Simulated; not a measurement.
System: ZrS₂, space group P-3m1 (No. 164) (cell built by us, not taken from a database).

Input of the run:
```
crystal:
  lattice:
    - [3.6009111033, 0.0, 0.0]
    - [-1.8004555516, 3.1184804922, 0.0]
    - [0.0, 0.0, 5.9154248369]
  atoms:
    - { symbol: Zr, position: [0.0, 0.0, 0.0] }
    - { symbol: S, position: [0.3333333333, 0.6666666667, 0.2495774573] }
    - { symbol: S, position: [0.6666666667, 0.3333333333, 0.7504225427] }
kpoints:
  mp_grid: { grid: [6, 6, 4] }
hamiltonian:
  xc: r2scan
scf:
  occupations: { method: fixed }
dielectric: {}
```

Command:
```bash
dft run input.yaml --threads 2 --pin off --max-ram 20275MiB --backend cpu --events-out ev --progress --plain --runs-dir out
```

Calculation: Born effective charges by linear response at the zone centre, in units of the proton charge, Cartesian axes of the given cell; DFT, r2SCAN, plane waves, PAW. Level: r2SCAN, no spin polarisation.

```json
{"setting": "periodic directions", "value": "3"}
{"setting": "potentials", "value": "PAW"}
{"setting": "wave cutoff", "value": "500 eV"}
{"setting": "k mesh", "value": "6×6×4"}
```

Describe the result: the mean Born effective charge of each atom. The cases: Zr; S 1; S 2.

The largest in size is that of Zr, 5.18 e, and the charges add up to 0.00 e. Zr is the most anisotropic: its diagonal components run from 2.03 to 6.76 e. The Born charge xx, in e, is 6.757 for Zr, −3.379 for S 1 and −3.379 for S 2. The Born charge zz, in e, is 2.028 for Zr, −1.014 for S 1 and −1.014 for S 2.

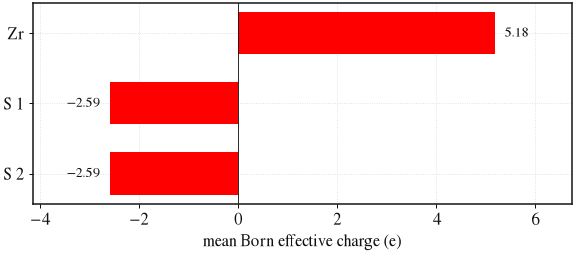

The run behind this (3 atoms in its input) took 2.5 min of wall time on 2 threads of AMD EPYC 7R13 (Zen 3), with a peak memory of 2 GiB. The host was shared, so the time is rough. The program was a development build.
